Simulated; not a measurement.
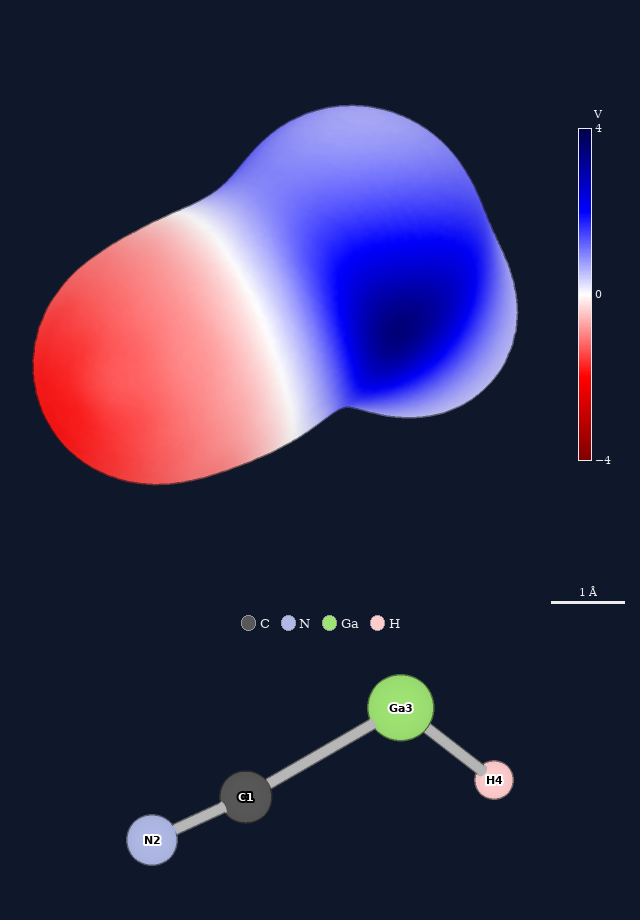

*CHGaN (doublet). The electrostatic potential painted on the density surface at 0.002 e/bohr³, seen at a tilt; the colour scale runs from red (negative) to blue (positive). The bare structure is drawn below in the same view.*

Geometry: PBE0-D4/def2-TZVP.

Method: UKS PBE0-D4/def2-TZVPP.

```json
{"atom": "C", "x (Å)": "-0.3188", "y (Å)": "-0.3457", "z (Å)": "0.0810"}
{"atom": "N", "x (Å)": "-1.1208", "y (Å)": "0.4214", "z (Å)": "-0.2406"}
{"atom": "Ga", "x (Å)": "1.1669", "y (Å)": "-1.5659", "z (Å)": "0.4835"}
{"atom": "H", "x (Å)": "0.9373", "y (Å)": "-2.6489", "z (Å)": "1.6135"}
```

Where is the surface potential most negative and most positive?

The most negative region (about −1.8 V) lies over N2, the most positive (about +3.4 V) over Ga3. N2 is a likely acceptor of a hydrogen bond.

Run time: the PBE0-D4/def2-TZVPP run behind this (4 atoms in its input) took 2 s of wall time on 2 threads of Arm Neoverse V2. The host was shared, so the time is rough. The program was a development build.
